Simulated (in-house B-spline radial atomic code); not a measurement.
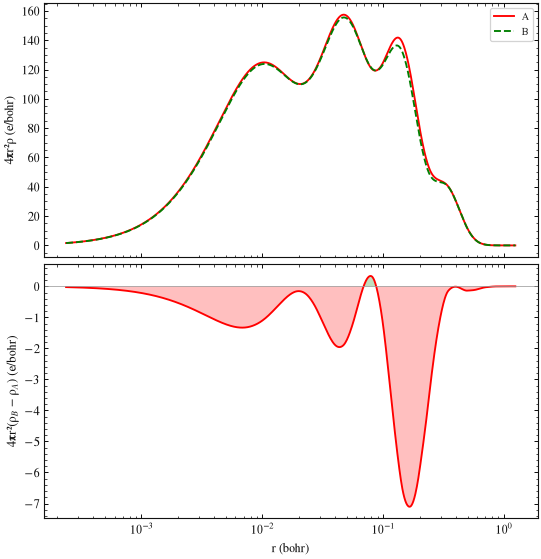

Two charge states of polonium were computed: Po⁴⁷⁺ in [Ar] 3d10 4s2 4p5 4d2 (4p1/2: 2, 4p3/2: 3, 4d3/2: 0.8, 4d5/2: 1.2); Po⁴⁸⁺ in [Ne] 3s1 3p6 3d10 4s2 4p5 4d2 (4p1/2: 1, 4p3/2: 4, 4d3/2: 0.8, 4d5/2: 1.2). All numbers are computed, not measured: Dirac-Hartree-Fock, average of configuration, Fermi nucleus, basis-set limit (an in-house B-spline radial code).

The plot shows both radial densities and the radial density of run B less that of run A; on the logarithmic r axis, areas aren't charges.

Assign A and B and describe the change of the density.

Answer. A is Po⁴⁷⁺ in [Ar] 3d10 4s2 4p5 4d2 (4p1/2: 2, 4p3/2: 3, 4d3/2: 0.8, 4d5/2: 1.2); B is Po⁴⁸⁺ in [Ne] 3s1 3p6 3d10 4s2 4p5 4d2 (4p1/2: 1, 4p3/2: 4, 4d3/2: 0.8, 4d5/2: 1.2). B holds hardly more charge than A anywhere and 1.0 electrons fewer where it is negative (most at r = 0.16 bohr), a net change of −1. The energy of B less that of A is 6678 eV.

Timing: of two timed runs behind this, the shorter took 0.56 s of wall time and the longer 0.57 s, on one thread (processor not recorded).
